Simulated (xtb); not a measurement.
**Geometry relaxation of C3H6B (part 1 of 4)**

System: C3H6B, multiplicity 2, SMILES B[CH]C=C.
Method: GFN2-xTB (xtb 6.7.1).

The geometry comes from this level: GFN2-xTB.

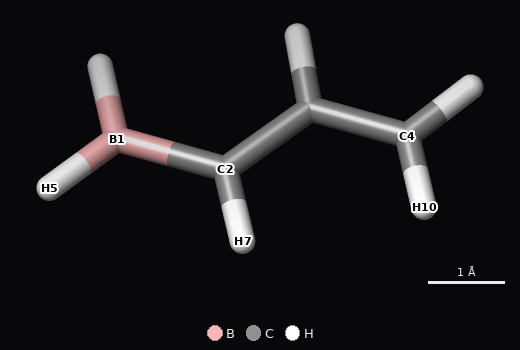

Fig. 1: The starting structure (stick view, seen at a tilt; atoms are numbered from 1 in the order of the input). Bond lengths as drawn: B–C 1.52 Å, B–H 1.17 Å, C–C 1.36 to 1.40 Å and C–H 1.08 to 1.09 Å.

**Results in brief**

- outcome: converged
- electrons treated: 21
- total energy: −10.616874 hartree
- dispersion energy: −0.004365 hartree
- basis functions: 22
- zero-point energy: 0.075734 hartree
- dipole moment: 1.84 D
- wavenumbers, lowest and highest: 54 and 3135 cm⁻¹
- hardware: 1 thread of Intel Xeon (Sapphire Rapids), 16 GiB of memory available, shared host
- peak memory: 0.07 GiB

**Input (struc.xyz)**
```
10

B      1.44044000     1.30489000     0.22389000
C      0.36454000     0.41582000    -0.38278000
C     -0.42492000    -0.48468000     0.34490000
C     -1.39617000    -1.26208000    -0.20139000
H      1.94399000     2.14141000    -0.42325000
H      1.76556000     1.15337000     1.33930000
H      0.14681000     0.45104000    -1.44581000
H     -0.24499000    -0.55482000     1.41078000
H     -1.98252000    -1.94282000     0.39088000
H     -1.61273000    -1.22213000    -1.25652000
```

Run as:
```bash
xtb struc.xyz -c 0 -u 1 --gfn 2 --ohess vtight | tee out.txt
```

**The program's output**
```
* xtb version 6.7.1
   ID    Z sym.   atoms
    1    5 B      1
    2    6 C      2-4
    3    1 H      5-10

           -------------------------------------------------
          |                Calculation Setup                |
           -------------------------------------------------

          program call               : xtb struc.xyz -c 0 -u 1 --gfn 2 --ohess vtight
          coordinate file            : struc.xyz
          omp threads                :                     1

           -------------------------------------------------
          |                 G F N 2 - x T B                 |
           -------------------------------------------------

      * Hamiltonian:
        H0-scaling (s, p, d)           1.850000    2.230000    2.230000
        zeta-weighting                 0.500000
      * Dispersion:
        s8                             2.700000
        a1                             0.520000
        a2                             5.000000
        s9                             5.000000
      * Repulsion:
        kExp                           1.500000    1.000000
        rExp                           1.000000
      * Coulomb:
        alpha                          2.000000
        third order                    shell-resolved
        anisotropic                    true
        a3                             3.000000
        a5                             4.000000
        cn-shift                       1.200000
        cn-exp                         4.000000
        max-rad                        5.000000

          ...................................................
          :                      SETUP                      :
          :.................................................:
          :  # basis functions                  22          :
          :  # atomic orbitals                  22          :
          :  # shells                           14          :
          :  # electrons                        21          :
          :  max. iterations                   250          :
          :  Hamiltonian                  GFN2-xTB          :
          :  restarted?                      false          :
          :  GBSA solvation                  false          :
          :  PC potential                    false          :
          :  electronic temp.          300.0000000     K    :
          :  accuracy                    1.0000000          :
          :  -> integral cutoff          0.2500000E+02      :
          :  -> integral neglect         0.1000000E-07      :
          :  -> SCF convergence          0.1000000E-05 Eh   :
          :  -> wf. convergence          0.1000000E-03 e    :
          :  Broyden damping             0.4000000          :
          :  net charge                          0          :
          :  unpaired electrons                  1          :
          ...................................................

 iter      E             dE          RMSdq      gap      omega  full diag
   1    -10.6836027 -0.106836E+02  0.803E+00    3.59       0.0  T
   2    -10.7743652 -0.907626E-01  0.542E+00    2.80       1.0  T
   3    -10.7573582  0.170070E-01  0.262E+00    3.73       1.0  T
   4    -10.7949203 -0.375620E-01  0.106E+00    3.12       1.0  T
   5    -10.7984784 -0.355811E-02  0.630E-01    3.24       1.0  T
   6    -10.8014112 -0.293275E-02  0.294E-01    3.26       1.0  T
   7    -10.8020476 -0.636497E-03  0.817E-02    3.21       1.0  T
   8    -10.8020735 -0.258909E-04  0.173E-02    3.22       1.8  T
   9    -10.8020752 -0.168005E-05  0.824E-03    3.22       3.8  T
  10    -10.8020753 -0.985433E-07  0.250E-03    3.22      12.6  T
  11    -10.8020754 -0.608423E-07  0.882E-04    3.22      35.9  T
  12    -10.8020754 -0.712931E-08  0.302E-04    3.22     104.7  T

   *** convergence criteria satisfied after 12 iterations ***

         #    Occupation            Energy/Eh            Energy/eV
      -------------------------------------------------------------
         1        2.0000           -0.6291508             -17.1201
       ...           ...                  ...                  ...
         5        2.0000           -0.4888507             -13.3023
         6        2.0000           -0.4751348             -12.9291
         7        2.0000           -0.4484168             -12.2020
         8        2.0000           -0.4430874             -12.0570
         9        2.0000           -0.4133521             -11.2479
        10        2.0000           -0.4073447             -11.0844
        11        1.0000           -0.3510318              -9.5521 (HOMO)
        12                         -0.2327913              -6.3346 (LUMO)
        13                         -0.1452773              -3.9532
        14                          0.1233110               3.3555
        15                          0.1450506               3.9470
        16                          0.1934947               5.2653
       ...                                ...                  ...
        22                          0.5627082              15.3121
      -------------------------------------------------------------
                  HL-Gap            0.1182405 Eh            3.2175 eV
             Fermi-level           -0.3355499 Eh           -9.1308 eV

 SCC (total)                   0 d,  0 h,  0 min,  0.003 sec
 SCC setup                      ...        0 min,  0.000 sec (  1.812%)
 Dispersion                     ...        0 min,  0.000 sec (  1.004%)
 classical contributions        ...        0 min,  0.000 sec (  0.392%)
 integral evaluation            ...        0 min,  0.000 sec ( 13.309%)
 iterations                     ...        0 min,  0.002 sec ( 52.730%)
 molecular gradient             ...        0 min,  0.001 sec ( 28.378%)
 printout                       ...        0 min,  0.000 sec (  2.140%)

         :::::::::::::::::::::::::::::::::::::::::::::::::::::
         ::                     SUMMARY                     ::
         :::::::::::::::::::::::::::::::::::::::::::::::::::::
         :: total energy             -10.616860397818 Eh    ::
         :: gradient norm              0.000400860060 Eh/a0 ::
         :: HOMO-LUMO gap              3.217487687803 eV    ::
         ::.................................................::
         :: SCC energy               -10.802075878682 Eh    ::
         :: -> isotropic ES            0.020216186737 Eh    ::
         :: -> anisotropic ES          0.004714257321 Eh    ::
         :: -> anisotropic XC          0.008651170169 Eh    ::
         :: -> dispersion             -0.004362234152 Eh    ::
         :: repulsion energy           0.185215480864 Eh    ::
         :: add. restraining           0.000000000000 Eh    ::
         :: total charge              -0.000000000000 e     ::
         :::::::::::::::::::::::::::::::::::::::::::::::::::::

      -----------------------------------------------------------
     |                   =====================                   |
     |                        A N C O P T                        |
     |                   =====================                   |
     |               Approximate Normal Coordinate               |
     |                Rational Function Optimizer                |
      -----------------------------------------------------------
      -----------------------------------------------------------
     |                   =====================                   |
     |                        A N C O P T                        |
     |                   =====================                   |
     |               Approximate Normal Coordinate               |
     |                Rational Function Optimizer                |
      -----------------------------------------------------------

          ...................................................
          :                      SETUP                      :
          :.................................................:
          :   optimization level         verytight          :
          :   max. optcycles                   200          :
          :   ANC micro-cycles                  20          :
          :   degrees of freedom                24          :
          :.................................................:
          :   RF solver                   davidson          :
          :   write xtbopt.log                true          :
          :   linear?                        false          :
          :   energy convergence         0.1000000E-06 Eh   :
          :   grad. convergence          0.2000000E-03 Eh/α :
          :   maxmium RF displ.          1.0000000          :
          :   Hlow (freq-cutoff)         0.1000000E-01      :
          :   Hmax (freq-cutoff)         5.0000000          :
          :   S6 in model hess.         20.0000000          :
          ...................................................

generating ANC from exact Hessian ...
Using Lindh-Hessian (1995)
 Shifting diagonal of input Hessian by    6.3622364014180987E-003
 Lowest  eigenvalues of input Hessian
    0.000000    0.000000    0.000000    0.000000    0.000000    0.000000
    0.010000    0.011175    0.017465    0.020143    0.029452    0.040912
    0.044483    0.056360    0.068859    0.081724    0.107753    0.129779
 Highest eigenvalues
    0.867400    0.925168    1.221418    1.292786    1.608505    1.922481

........................................................................
.............................. CYCLE    1 ..............................
........................................................................

 iter      E             dE          RMSdq      gap      omega  full diag
   1    -10.8020754 -0.108021E+02  0.224E-05    3.22       0.0  T
   2    -10.8020754 -0.611067E-12  0.134E-05    3.22    2366.4  T
   3    -10.8020754 -0.373035E-12  0.101E-05    3.22    3143.4  T
     SCC iter.                  ...        0 min,  0.001 sec
     gradient                   ...        0 min,  0.001 sec
 * total energy  :   -10.6168604 Eh     change       -0.1117256E-08 Eh
   gradient norm :     0.0004002 Eh/α   predicted     0.0000000E+00 (-100.00%)
   displ. norm   :     0.0163748 α      lambda       -0.2249379E-05
   maximum displ.:     0.0104485 α      in ANC's #2, #1, #3, ...

........................................................................
.............................. CYCLE    2 ..............................
........................................................................

 iter      E             dE          RMSdq      gap      omega  full diag
   1    -10.8020414 -0.108020E+02  0.510E-02    3.22       0.0  T
   2    -10.8020414 -0.231216E-07  0.313E-02    3.22       1.0  T
   3    -10.8020414  0.504430E-07  0.249E-03    3.22      12.7  T
   4    -10.8020414 -0.637210E-07  0.102E-03    3.22      31.1  T
   5    -10.8020414 -0.202636E-08  0.444E-04    3.22      71.2  T
   6    -10.8020414 -0.141156E-08  0.599E-05    3.22     527.8  T
     SCC iter.                  ...        0 min,  0.001 sec
     gradient                   ...        0 min,  0.001 sec
 * total energy  :   -10.6168608 Eh     change       -0.3983145E-06 Eh
   gradient norm :     0.0005571 Eh/α   predicted    -0.1125416E-05 ( 182.54%)
   displ. norm   :     0.0203459 α      lambda       -0.2964541E-05
   maximum displ.:     0.0176587 α      in ANC's #2, #1, #5, ...

........................................................................
.............................. CYCLE    3 ..............................
........................................................................

 iter      E             dE          RMSdq      gap      omega  full diag
   1    -10.8020146 -0.108020E+02  0.749E-02    3.22       0.0  T
   2    -10.8020146 -0.338645E-07  0.460E-02    3.22       1.0  T
   3    -10.8020144  0.292031E-06  0.504E-03    3.22       6.3  T
   4    -10.8020147 -0.319344E-06  0.119E-03    3.22      26.6  T
   5    -10.8020147 -0.476595E-08  0.658E-04    3.22      48.1  T
   6    -10.8020147 -0.176573E-08  0.112E-04    3.22     283.1  T
     SCC iter.                  ...        0 min,  0.001 sec
     gradient                   ...        0 min,  0.001 sec
 * total energy  :   -10.6168635 Eh     change       -0.2693866E-05 Eh
   gradient norm :     0.0003820 Eh/α   predicted    -0.1483255E-05 ( -44.94%)
   displ. norm   :     0.0250356 α      lambda       -0.2465776E-05
   maximum displ.:     0.0175490 α      in ANC's #2, #1, #7, ...

........................................................................
.............................. CYCLE    4 ..............................
........................................................................

 iter      E             dE          RMSdq      gap      omega  full diag
   1    -10.8020116 -0.108020E+02  0.835E-02    3.22       0.0  T
   2    -10.8020117 -0.541437E-07  0.513E-02    3.22       1.0  T
   3    -10.8020103  0.141449E-05  0.104E-02    3.22       3.0  T
   4    -10.8020117 -0.149226E-05  0.159E-03    3.22      19.8  T
   5    -10.8020118 -0.191044E-07  0.683E-04    3.22      46.3  T
   6    -10.8020118 -0.173239E-08  0.205E-04    3.22     154.0  T
     SCC iter.                  ...        0 min,  0.001 sec
     gradient                   ...        0 min,  0.001 sec
 * total energy  :   -10.6168651 Eh     change       -0.1565164E-05 Eh
   gradient norm :     0.0003574 Eh/α   predicted    -0.1232710E-05 ( -21.24%)
   displ. norm   :     0.0264041 α      lambda       -0.1800627E-05
   maximum displ.:     0.0224400 α      in ANC's #2, #1, #4, ...

........................................................................
.............................. CYCLE    5 ..............................
........................................................................

 iter      E             dE          RMSdq      gap      omega  full diag
   1    -10.8020032 -0.108020E+02  0.920E-02    3.23       0.0  T
   2    -10.8020033 -0.490720E-07  0.565E-02    3.23       1.0  T
   3    -10.8020022  0.103637E-05  0.893E-03    3.23       3.5  T
   4    -10.8020033 -0.109666E-05  0.143E-03    3.23      22.2  T
   5    -10.8020033 -0.138319E-07  0.644E-04    3.23      49.1  T
   6    -10.8020033 -0.151213E-08  0.194E-04    3.23     163.3  T
     SCC iter.                  ...        0 min,  0.001 sec
     gradient                   ...        0 min,  0.001 sec
 * total energy  :   -10.6168671 Eh     change       -0.2025381E-05 Eh
   gradient norm :     0.0003138 Eh/α   predicted    -0.8998820E-06 ( -55.57%)
   displ. norm   :     0.0240131 α      lambda       -0.1407865E-05
   maximum displ.:     0.0207192 α      in ANC's #2, #1, #4, ...

........................................................................
.............................. CYCLE    6 ..............................
........................................................................

 iter      E             dE          RMSdq      gap      omega  full diag
   1    -10.8019891 -0.108020E+02  0.861E-02    3.23       0.0  T
   2    -10.8019892 -0.293965E-07  0.528E-02    3.23       1.0  T
   3    -10.8019886  0.521232E-06  0.641E-03    3.23       4.9  T
   4    -10.8019892 -0.556242E-06  0.107E-03    3.23      29.5  T
   5    -10.8019892 -0.604157E-08  0.547E-04    3.23      57.9  T
   6    -10.8019892 -0.105305E-08  0.129E-04    3.23     246.1  T
     SCC iter.                  ...        0 min,  0.001 sec
     gradient                   ...        0 min,  0.001 sec
 * total energy  :   -10.6168686 Eh     change       -0.1564107E-05 Eh
   gradient norm :     0.0001649 Eh/α   predicted    -0.7030963E-06 ( -55.05%)
   displ. norm   :     0.0260926 α      lambda       -0.9788429E-06
   maximum displ.:     0.0225141 α      in ANC's #2, #1, #4, ...

........................................................................
.............................. CYCLE    7 ..............................
........................................................................

 iter      E             dE          RMSdq      gap      omega  full diag
   1    -10.8019733 -0.108020E+02  0.916E-02    3.23       0.0  T
   2    -10.8019733 -0.347897E-07  0.562E-02    3.23       1.0  T
   3    -10.8019726  0.672195E-06  0.726E-03    3.23       4.4  T
   4    -10.8019733 -0.716373E-06  0.121E-03    3.23      26.2  T
   5    -10.8019734 -0.722615E-08  0.618E-04    3.23      51.1  T
   6    -10.8019734 -0.135251E-08  0.142E-04    3.23     222.6  T
     SCC iter.                  ...        0 min,  0.001 sec
     gradient                   ...        0 min,  0.001 sec
 * total energy  :   -10.6168698 Eh     change       -0.1201654E-05 Eh
   gradient norm :     0.0001421 Eh/α   predicted    -0.4905863E-06 ( -59.17%)
   displ. norm   :     0.0248405 α      lambda       -0.8096499E-06
   maximum displ.:     0.0222082 α      in ANC's #2, #1, #4, ...
```

Timing: the xtb run behind this (10 atoms in its input) took 0.21 s on one thread of Intel Xeon Platinum 8488C (Sapphire Rapids). The machine was shared with other jobs.
